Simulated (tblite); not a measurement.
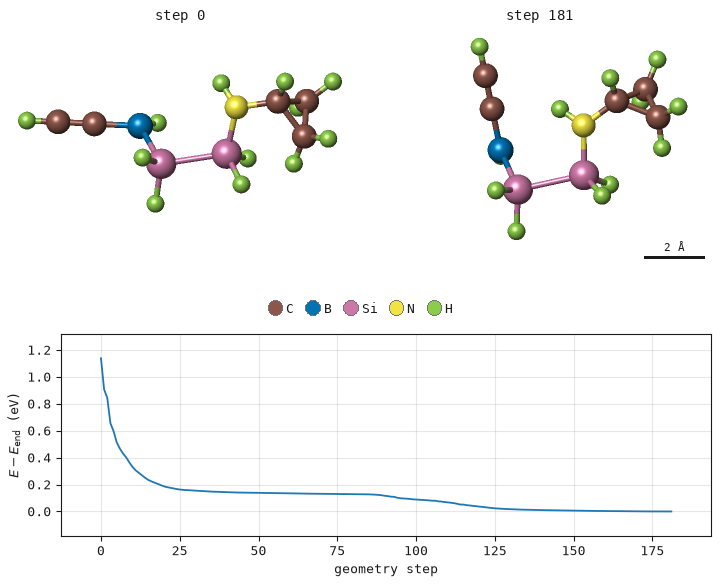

First and last geometry of a relaxation of C$_{5}$H$_{12}$BNSi$_{2}$, with the history of the run. A ball-and-stick model, seen at a tilt.

Theory: tblite 0.8.0, GFN2-xTB geometry optimisation, gas phase. 

What do the curves and the structures tell?

It converged. Over 181 geometry steps the energy falls by 1.138 eV. The atom that moves furthest after the best rigid fit is an H atom (4.14 Å). By element the largest moves are H 4.14 Å, C 2.85 Å, Si 0.90 Å, B 0.84 Å, N 0.81 Å. Near-neighbour distances that change, for instance: C–Si 2.773 → 3.237 Å, Si–Si 2.238 → 2.324 Å, B–C 1.540 → 1.496 Å, N–Si 1.763 → 1.720 Å. Bond angles that change, for instance: Si–N–C 111.4° → 127.2°, H–Si–H 114.0° → 103.0°, Si–Si–H 105.8° → 116.4°. Cost: 1.6 s on 1 thread of Arm Neoverse V2 (shared host).
